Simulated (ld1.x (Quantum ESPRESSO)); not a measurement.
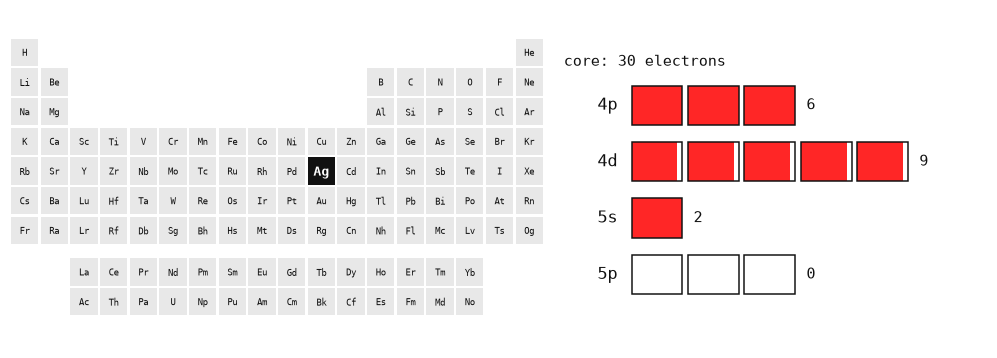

Left, the place of silver in the periodic table; right, the valence shells of the reference configuration: a box for each of the 2l + 1 orbitals, shaded by the share of the shell that is filled, with the electron count at the right.

# Run report: Ag, pseudopotential generation (part 1 of 2)

System: silver (Ag, Z = 47), core [Ar] 3d10 4s2, reference valence 4p6 4d9 5s2 5p0, valence charge 17.
Method: TM potential, LDA (PZ), scalar-relativistic, made with ld1.x (Quantum ESPRESSO) 7.5.

## Input file
```
 &input
   title='Ag', zed=47., rel=1, dft='PZ', iswitch=3,
   config='[Kr] 4d9 5s2 5p0',
   nld=3, rlderiv=1.95, eminld=-7.0, emaxld=5.0, deld=0.02
 /
 &inputp
   pseudotype=2, tm=.true., lloc=-1, rcloc=1.20,
   nlcc=.true., new_core_ps=.true., rcore=1.35,
   file_pseudopw='Ag.UPF', file_wfcaegen='ae.wfc', file_wfcncgen='nc.wfc', file_beta='beta', file_chi='chi'
 /
3
5S  1  0   2.00   0.00  1.80  1.80  0.0
4P  2  1   6.00   0.00  1.45  1.45  0.0
4D  3  2   9.00   0.00  1.55  1.55  0.0
 &test
   configts(1)='4p6 4d9 5s2 5p0'
 /
```

## Input of the test run
```
 &input
   title='Ag', zed=47., rel=1, dft='PZ', iswitch=2,
   config='[Kr] 4d9 5s2 5p0'
 /
 &test
   file_pseudo='Ag.UPF', nconf=10,
   configts(1)='4p6 4d9 5s2 5p0',
   configts(2)='4p6 4d10 5s1 5p0',
   configts(3)='4p6 4d10 5s0 5p0',
   configts(4)='4p6 4d9 5s0 5p0',
   configts(5)='4p6 4d7 5s0 5p0',
   configts(6)='4p6 4d9 5s1 5p0',
   configts(7)='4p5 4d10 5s1 5p0',
   configts(8)='4p6 4d10 5s0.5 5p0',
   configts(9)='4p6 4d9 5s2 5p0', lsdts(9)=1,
   configts(10)='4p6 4d10 5s1 5p0', lsdts(10)=1
 /
```

Launched with:
```bash
ld1.x < Ag.in > Ag.out
```

## The program's output
```
     Program LD1 v.7.5
     --------------------------- All-electron run ----------------------------

     Ag
     scalar relativistic calculation

     atomic number is 47.00
     dft =PZ   lsd =0 sic =0 latt =0  beta=0.20 tr2=1.0E-14
     Exchange-correlation= PZ
                           (   1   1   0   0   0   0   0)
     mesh =1237 r(mesh) =  99.46963 a.u. xmin = -7.00 dx = 0.01250
     1 Ry =  13.60569312 eV, c = 137.03599908

     n l     nl                  e(Ry)          e(Ha)          e(eV)
     1 0     1S 1( 2.00)     -1859.7548      -929.8774    -25303.2524
     2 0     2S 1( 2.00)      -274.1741      -137.0871     -3730.3291
     2 1     2P 1( 6.00)      -246.1219      -123.0609     -3348.6585
     3 0     3S 1( 2.00)       -50.4918       -25.2459      -686.9755
     3 1     3P 1( 6.00)       -41.2782       -20.6391      -561.6180
     4 0     4S 1( 2.00)        -7.2869        -3.6435       -99.1435
     4 1     4P 1( 6.00)        -4.5996        -2.2998       -62.5801
     3 2     3D 1(10.00)       -26.7037       -13.3519      -363.3228
     4 2     4D 1( 9.00)        -0.7989        -0.3995       -10.8702
     5 0     5S 1( 2.00)        -0.4293        -0.2146        -5.8409
     5 1     5P 1( 0.00)        -0.1011        -0.0505        -1.3750

     final scf error:  7.2E-15 reached in  27 iterations

     Etot =  -10621.973687 Ry,   -5310.986843 Ha, -144519.314345 eV

     Ekin =   11032.316139 Ry,    5516.158070 Ha,  150102.307826 eV
     Encl =  -25671.772106 Ry,  -12835.886053 Ha, -349282.253198 eV
     Eh   =    4305.286588 Ry,    2152.643294 Ha,   58576.408126 eV
     Exc  =    -287.804308 Ry,    -143.902154 Ha,   -3915.777099 eV

     normalization and overlap integrals

     s(1S/1S) =  1.000000  <r> =   0.0311  <r2> =    0.0013  r(max) =   0.0202
     s(2S/2S) =  1.000000  <r> =   0.1351  <r2> =    0.0215  r(max) =   0.1136
     s(2P/2P) =  1.000000  <r> =   0.1177  <r2> =    0.0169  r(max) =   0.0907
     s(3S/3S) =  1.000000  <r> =   0.3692  <r2> =    0.1559  r(max) =   0.3328
     s(3P/3P) =  1.000000  <r> =   0.3681  <r2> =    0.1574  r(max) =   0.3246
     s(4S/4S) =  1.000000  <r> =   0.9086  <r2> =    0.9362  r(max) =   0.8186
     s(4P/4P) =  1.000000  <r> =   0.9948  <r2> =    1.1354  r(max) =   0.8714
     s(3D/3D) =  1.000000  <r> =   0.3460  <r2> =    0.1427  r(max) =   0.2725
     s(4D/4D) =  1.000000  <r> =   1.3570  <r2> =    2.2556  r(max) =   1.0252
     s(5S/5S) =  1.000000  <r> =   2.9322  <r2> =    9.9342  r(max) =   2.3985
     s(5P/5P) =  1.000000  <r> =   4.3757  <r2> =   22.9018  r(max) =   3.3196

     ------------------------ End of All-electron run ------------------------

     --------------------- Generating NC pseudopotential ---------------------

      Generating local potential from pseudized AE potential:
      Matching radius rcloc =   1.2000

      Local pseudo, rcloc= 1.191 Estimated cut-off energy=    17.76 Ry

      Computing core charge for nlcc:

       r > 1.37 : true rho core
      Core charge pseudized with two Bessel functions
      Integrated core pseudo-charge :   2.83

      Wfc   5S  rcut= 1.822  Using Troullier-Martins method

      Wfc   4P  rcut= 1.455  Using Troullier-Martins method

      Wfc   4D  rcut= 1.568  Using Troullier-Martins method

     ------------------- End of pseudopotential generation -------------------

     --------------------------- All-electron run ----------------------------

     Ag
     scalar relativistic calculation

     atomic number is 47.00
     dft =PZ   lsd =0 sic =0 latt =0  beta=0.20 tr2=1.0E-14
     Exchange-correlation= PZ
                           (   1   1   0   0   0   0   0)
     mesh =1237 r(mesh) =  99.46963 a.u. xmin = -7.00 dx = 0.01250
     1 Ry =  13.60569312 eV, c = 137.03599908

     n l     nl                  e(Ry)          e(Ha)          e(eV)
     1 0     1S 1( 2.00)     -1859.7548      -929.8774    -25303.2524
     2 0     2S 1( 2.00)      -274.1741      -137.0871     -3730.3291
     2 1     2P 1( 6.00)      -246.1219      -123.0609     -3348.6585
     3 0     3S 1( 2.00)       -50.4918       -25.2459      -686.9755
     3 1     3P 1( 6.00)       -41.2782       -20.6391      -561.6180
     4 0     4S 1( 2.00)        -7.2869        -3.6435       -99.1435
     4 1     4P 1( 6.00)        -4.5996        -2.2998       -62.5801
     3 2     3D 1(10.00)       -26.7037       -13.3519      -363.3228
     4 2     4D 1( 9.00)        -0.7989        -0.3995       -10.8702
     5 0     5S 1( 2.00)        -0.4293        -0.2146        -5.8409
     5 1     5P 1( 0.00)        -0.1011        -0.0505        -1.3750

     final scf error:  7.2E-15 reached in  27 iterations

     Etot =  -10621.973687 Ry,   -5310.986843 Ha, -144519.314345 eV

     Ekin =   11032.316139 Ry,    5516.158070 Ha,  150102.307826 eV
     Encl =  -25671.772106 Ry,  -12835.886053 Ha, -349282.253198 eV
     Eh   =    4305.286588 Ry,    2152.643294 Ha,   58576.408126 eV
     Exc  =    -287.804308 Ry,    -143.902154 Ha,   -3915.777099 eV

     normalization and overlap integrals

     s(1S/1S) =  1.000000  <r> =   0.0311  <r2> =    0.0013  r(max) =   0.0202
     s(2S/2S) =  1.000000  <r> =   0.1351  <r2> =    0.0215  r(max) =   0.1136
     s(2P/2P) =  1.000000  <r> =   0.1177  <r2> =    0.0169  r(max) =   0.0907
     s(3S/3S) =  1.000000  <r> =   0.3692  <r2> =    0.1559  r(max) =   0.3328
     s(3P/3P) =  1.000000  <r> =   0.3681  <r2> =    0.1574  r(max) =   0.3246
     s(4S/4S) =  1.000000  <r> =   0.9086  <r2> =    0.9362  r(max) =   0.8186
     s(4P/4P) =  1.000000  <r> =   0.9948  <r2> =    1.1354  r(max) =   0.8714
     s(3D/3D) =  1.000000  <r> =   0.3460  <r2> =    0.1427  r(max) =   0.2725
     s(4D/4D) =  1.000000  <r> =   1.3570  <r2> =    2.2556  r(max) =   1.0252
     s(5S/5S) =  1.000000  <r> =   2.9322  <r2> =    9.9342  r(max) =   2.3985
     s(5P/5P) =  1.000000  <r> =   4.3757  <r2> =   22.9018  r(max) =   3.3196

     ------------------------ End of All-electron run ------------------------

     Computing logarithmic derivative in   1.95155
     Computing logarithmic derivative in   1.95155
     Computing the partial wave expansion
     R is outside the sphere for l=    0 j= 0.00
     R is outside the sphere for l=    1 j= 0.00
     R is outside the sphere for l=    2 j= 0.00

     ---------------------- Testing the pseudopotential ----------------------

     Ag
     scalar relativistic calculation

     atomic number is 47.00   valence charge is 17.00
     dft =PZ   lsd =0 sic =0 latt =0  beta=0.20 tr2=1.0E-14
     mesh =1237 r(mesh) =  99.46963 xmin = -7.00 dx = 0.01250

     n l     nl             e AE (Ry)        e PS (Ry)    De AE-PS (Ry)
     2 1     4P   1( 6.00)       -4.59955       -4.59956        0.00001
     3 2     4D   1( 9.00)       -0.79894       -0.79895        0.00001
     1 0     5S   1( 2.00)       -0.42930       -0.42929       -0.00000
     3 1     5P   1( 0.00)       -0.10106       -0.10440        0.00334

     eps = 2.4E-16  iter =  6

     Etot =  -10621.973687 Ry,   -5310.986843 Ha, -144519.314345 eV
     Etotps =  -226.681765 Ry,    -113.340883 Ha,   -3084.162532 eV

     Ekin =      97.565350 Ry,      48.782675 Ha,    1327.444213 eV
     Encl =    -507.935518 Ry,    -253.967759 Ha,   -6910.814780 eV
     Ehrt =     193.178135 Ry,      96.589067 Ha,    2628.322420 eV
     Ecxc =     -28.977889 Ry,     -14.488944 Ha,    -394.264259 eV
     (Ecc =      -3.418738 Ry,      -1.709369 Ha,     -46.514295 eV)
     Epseu=      19.488156 Ry,       9.744078 Ha,     265.149874 eV

     ---------------------- End of pseudopotential test ----------------------
```

## Output of the test run (extracts)
```
     ---------------------- Testing the pseudopotential ----------------------

     Ag
     scalar relativistic calculation

     atomic number is 47.00   valence charge is 17.00
     dft =PZ   lsd =0 sic =0 latt =0  beta=0.20 tr2=1.0E-14
     mesh =1237 r(mesh) =  99.46963 xmin = -7.00 dx = 0.01250

     n l     nl             e AE (Ry)        e PS (Ry)    De AE-PS (Ry)
     2 1     4P   1( 6.00)       -4.59955       -4.59956        0.00001
     3 2     4D   1( 9.00)       -0.79894       -0.79895        0.00001
     1 0     5S   1( 2.00)       -0.42930       -0.42929       -0.00000
     3 1     5P   1( 0.00)       -0.10106       -0.10440        0.00334

     eps = 1.9E-16  iter =  6

     Etot =  -10621.973687 Ry,   -5310.986843 Ha, -144519.314345 eV
     Etotps =  -226.681765 Ry,    -113.340883 Ha,   -3084.162532 eV

     Ekin =      97.565350 Ry,      48.782675 Ha,    1327.444212 eV
     Encl =    -507.935518 Ry,    -253.967759 Ha,   -6910.814780 eV
     Ehrt =     193.178135 Ry,      96.589067 Ha,    2628.322419 eV
     Ecxc =     -28.977889 Ry,     -14.488944 Ha,    -394.264259 eV
     (Ecc =      -3.418738 Ry,      -1.709369 Ha,     -46.514295 eV)
     Epseu=      19.488156 Ry,       9.744078 Ha,     265.149874 eV

     ---------------------- End of pseudopotential test ----------------------

     ---------------------- Testing the pseudopotential ----------------------

     Ag
     scalar relativistic calculation

     atomic number is 47.00   valence charge is 17.00
     dft =PZ   lsd =0 sic =0 latt =0  beta=0.20 tr2=1.0E-14
     mesh =1237 r(mesh) =  99.46963 xmin = -7.00 dx = 0.01250

     n l     nl             e AE (Ry)        e PS (Ry)    De AE-PS (Ry)
     2 1     4P   1( 6.00)       -4.31196       -4.30875       -0.00321
     3 2     4D   1(10.00)       -0.56314       -0.56249       -0.00065
     1 0     5S   1( 1.00)       -0.34689       -0.34859        0.00170
     3 1     5P   1( 0.00)       -0.06218       -0.06418        0.00199

     eps = 2.5E-15  iter = 10

     Etot =  -10622.264787 Ry,   -5311.132394 Ha, -144523.274964 eV
     Etotps =  -226.971674 Ry,    -113.485837 Ha,   -3088.106939 eV
     dEtot_ae =      -0.291100 Ry
     dEtot_ps =      -0.289909 Ry,   Delta E=      -0.001192 Ry

     Ekin =     100.038793 Ry,      50.019396 Ha,    1361.097117 eV
     Encl =    -513.570261 Ry,    -256.785130 Ha,   -6987.479367 eV
     Ehrt =     197.415748 Ry,      98.707874 Ha,    2685.978086 eV
     Ecxc =     -29.433413 Ry,     -14.716706 Ha,    -400.461982 eV
     (Ecc =      -3.418738 Ry,      -1.709369 Ha,     -46.514295 eV)
     Epseu=      18.577459 Ry,       9.288730 Ha,     252.759206 eV

     ---------------------- End of pseudopotential test ----------------------

     ---------------------- Testing the pseudopotential ----------------------

     Ag
     scalar relativistic calculation

     atomic number is 47.00   valence charge is 17.00
     dft =PZ   lsd =0 sic =0 latt =0  beta=0.20 tr2=1.0E-14
     mesh =1237 r(mesh) =  99.46963 xmin = -7.00 dx = 0.01250

     n l     nl             e AE (Ry)        e PS (Ry)    De AE-PS (Ry)
     2 1     4P   1( 6.00)       -4.92331       -4.91695       -0.00636  !
     3 2     4D   1(10.00)       -1.17004       -1.16840       -0.00164
     1 0     5S   1( 0.00)       -0.85449       -0.85746        0.00297
     3 1     5P   1( 0.00)       -0.47182       -0.47733        0.00551  !

     eps = 9.5E-17  iter =  9

     Etot =  -10621.669280 Ry,   -5310.834640 Ha, -144515.172680 eV
     Etotps =  -226.373788 Ry,    -113.186894 Ha,   -3079.972289 eV
     dEtot_ae =       0.304407 Ry
     dEtot_ps =       0.307977 Ry,   Delta E=      -0.003570 Ry

     Ekin =     100.797921 Ry,      50.398961 Ha,    1371.425582 eV
     Encl =    -503.485233 Ry,    -251.742616 Ha,   -6850.265567 eV
     Ehrt =     187.345916 Ry,      93.672958 Ha,    2548.971046 eV
     Ecxc =     -29.074872 Ry,     -14.537436 Ha,    -395.583789 eV
     (Ecc =      -3.418738 Ry,      -1.709369 Ha,     -46.514295 eV)
     Epseu=      18.042479 Ry,       9.021240 Ha,     245.480439 eV

     ---------------------- End of pseudopotential test ----------------------

     ---------------------- Testing the pseudopotential ----------------------

     Ag
     scalar relativistic calculation

     atomic number is 47.00   valence charge is 17.00
     dft =PZ   lsd =0 sic =0 latt =0  beta=0.20 tr2=1.0E-14
     mesh =1237 r(mesh) =  99.46963 xmin = -7.00 dx = 0.01250

     n l     nl             e AE (Ry)        e PS (Ry)    De AE-PS (Ry)
     2 1     4P   1( 6.00)       -5.96095       -5.95417       -0.00678  !
     3 2     4D   1( 9.00)       -2.14230       -2.13981       -0.00249
     1 0     5S   1( 0.00)       -1.55325       -1.55589        0.00264
     3 1     5P   1( 0.00)       -1.06460       -1.07530        0.01071  !

     eps = 2.0E-16  iter =  7

     Etot =  -10620.024170 Ry,   -5310.012085 Ha, -144492.789810 eV
     Etotps =  -224.730638 Ry,    -112.365319 Ha,   -3057.616090 eV
     dEtot_ae =       1.949517 Ry
     dEtot_ps =       1.951128 Ry,   Delta E=      -0.001610 Ry

     Ekin =      98.839420 Ry,      49.419710 Ha,    1344.778822 eV
     Encl =    -485.287266 Ry,    -242.643633 Ha,   -6602.669618 eV
     Ehrt =     171.614428 Ry,      85.807214 Ha,    2334.933238 eV
     Ecxc =     -28.084737 Ry,     -14.042369 Ha,    -382.112320 eV
     (Ecc =      -3.418738 Ry,      -1.709369 Ha,     -46.514295 eV)
     Epseu=      18.187518 Ry,       9.093759 Ha,     247.453788 eV

     ---------------------- End of pseudopotential test ----------------------

     ---------------------- Testing the pseudopotential ----------------------

     Ag
     scalar relativistic calculation

     atomic number is 47.00   valence charge is 17.00
     dft =PZ   lsd =0 sic =0 latt =0  beta=0.20 tr2=1.0E-14
     mesh =1237 r(mesh) =  99.46963 xmin = -7.00 dx = 0.01250

     n l     nl             e AE (Ry)        e PS (Ry)    De AE-PS (Ry)
     2 1     4P   1( 6.00)       -8.38754       -8.38307       -0.00446
     3 2     4D   1( 7.00)       -4.41766       -4.41484       -0.00282
     1 0     5S   1( 0.00)       -3.18314       -3.34501        0.16187  !
     3 1     5P   1( 0.00)       -2.51592       -2.54560        0.02968  !

     eps = 7.0E-15  iter =  9

     Etot =  -10613.529738 Ry,   -5306.764869 Ha, -144404.428560 eV
     Etotps =  -218.240874 Ry,    -109.120437 Ha,   -2969.318353 eV
     dEtot_ae =       8.443949 Ry
     dEtot_ps =       8.440891 Ry,   Delta E=       0.003058 Ry

     Ekin =      92.245583 Ry,      46.122792 Ha,    1255.065098 eV
     Encl =    -441.689590 Ry,    -220.844795 Ha,   -6009.493019 eV
     Ehrt =     138.200002 Ry,      69.100001 Ha,    1880.306819 eV
     Ecxc =     -25.613493 Ry,     -12.806747 Ha,    -348.489329 eV
     (Ecc =      -3.418738 Ry,      -1.709369 Ha,     -46.514295 eV)
     Epseu=      18.616624 Ry,       9.308312 Ha,     253.292077 eV

     ---------------------- End of pseudopotential test ----------------------

     ---------------------- Testing the pseudopotential ----------------------

     Ag
     scalar relativistic calculation

     atomic number is 47.00   valence charge is 17.00
     dft =PZ   lsd =0 sic =0 latt =0  beta=0.20 tr2=1.0E-14
     mesh =1237 r(mesh) =  99.46963 xmin = -7.00 dx = 0.01250

     n l     nl             e AE (Ry)        e PS (Ry)    De AE-PS (Ry)
     2 1     4P   1( 6.00)       -5.23812       -5.23432       -0.00381
     3 2     4D   1( 9.00)       -1.43114       -1.42924       -0.00190
     1 0     5S   1( 1.00)       -0.96659       -0.96693        0.00034
     3 1     5P   1( 0.00)       -0.55415       -0.56049        0.00634  !

     eps = 6.3E-15  iter =  9

     Etot =  -10621.281484 Ry,   -5310.640742 Ha, -144509.896446 eV
     Etotps =  -225.989348 Ry,    -112.994674 Ha,   -3074.741712 eV
     dEtot_ae =       0.692203 Ry
     dEtot_ps =       0.692418 Ry,   Delta E=      -0.000215 Ry

     Ekin =      98.097269 Ry,      49.048635 Ha,    1334.681343 eV
     Encl =    -497.314701 Ry,    -248.657351 Ha,   -6766.311212 eV
     Ehrt =     182.764080 Ry,      91.382040 Ha,    2486.631987 eV
     Ecxc =     -28.549496 Ry,     -14.274748 Ha,    -388.435680 eV
     (Ecc =      -3.418738 Ry,      -1.709369 Ha,     -46.514295 eV)
     Epseu=      19.013500 Ry,       9.506750 Ha,     258.691851 eV

     ---------------------- End of pseudopotential test ----------------------

     ---------------------- Testing the pseudopotential ----------------------

     Ag
     scalar relativistic calculation

     atomic number is 47.00   valence charge is 17.00
     dft =PZ   lsd =0 sic =0 latt =0  beta=0.20 tr2=1.0E-14
     mesh =1237 r(mesh) =  99.46963 xmin = -7.00 dx = 0.01250

     n l     nl             e AE (Ry)        e PS (Ry)    De AE-PS (Ry)
     2 1     4P   1( 5.00)       -5.33194       -5.33403        0.00209
     3 2     4D   1(10.00)       -1.49389       -1.49252       -0.00137
     1 0     5S   1( 1.00)       -0.97509       -0.97322       -0.00187
     3 1     5P   1( 0.00)       -0.55751       -0.56494        0.00743  !

     eps = 1.2E-15  iter = 10

     Etot =  -10617.461599 Ry,   -5308.730800 Ha, -144457.924265 eV
     Etotps =  -222.165908 Ry,    -111.082954 Ha,   -3022.721171 eV
     dEtot_ae =       4.512088 Ry
     dEtot_ps =       4.515857 Ry,   Delta E=      -0.003769 Ry

     Ekin =     101.502498 Ry,      50.751249 Ha,    1381.011839 eV
     Encl =    -494.068234 Ry,    -247.034117 Ha,   -6722.140769 eV
     Ehrt =     181.583053 Ry,      90.791527 Ha,    2470.563300 eV
     Ecxc =     -28.382801 Ry,     -14.191400 Ha,    -386.167676 eV
     (Ecc =      -3.418738 Ry,      -1.709369 Ha,     -46.514295 eV)
     Epseu=      17.199575 Ry,       8.599787 Ha,     234.012136 eV

     ---------------------- End of pseudopotential test ----------------------

     ---------------------- Testing the pseudopotential ----------------------

     Ag
     scalar relativistic calculation

     atomic number is 47.00   valence charge is 17.00
     dft =PZ   lsd =0 sic =0 latt =0  beta=0.20 tr2=1.0E-14
     mesh =1237 r(mesh) =  99.46963 xmin = -7.00 dx = 0.01250

     n l     nl             e AE (Ry)        e PS (Ry)    De AE-PS (Ry)
     2 1     4P   1( 6.00)       -4.60496       -4.60035       -0.00461
     3 2     4D   1(10.00)       -0.85461       -0.85352       -0.00109
     1 0     5S   1( 0.50)       -0.59305       -0.59529        0.00224
     3 1     5P   1( 0.00)       -0.25696       -0.26060        0.00364

     eps = 8.6E-15  iter = 15

     Etot =  -10622.030652 Ry,   -5311.015326 Ha, -144520.089397 eV
     Etotps =  -226.736512 Ry,    -113.368256 Ha,   -3084.907404 eV
     dEtot_ae =      -0.056965 Ry
     dEtot_ps =      -0.054747 Ry,   Delta E=      -0.002218 Ry

     Ekin =     100.382806 Ry,      50.191403 Ha,    1365.777650 eV
     Encl =    -508.729396 Ry,    -254.364698 Ha,   -6921.616046 eV
     Ehrt =     192.517124 Ry,      96.258562 Ha,    2619.328912 eV
     Ecxc =     -29.259054 Ry,     -14.629527 Ha,    -398.089711 eV
     (Ecc =      -3.418738 Ry,      -1.709369 Ha,     -46.514295 eV)
     Epseu=      18.352008 Ry,       9.176004 Ha,     249.691792 eV

     ---------------------- End of pseudopotential test ----------------------
```

(Continued in part 2.) Outcome of the run: generated, with a ghost state.

The run behind this needed 2.4 s of wall time on one thread (processor not recorded).
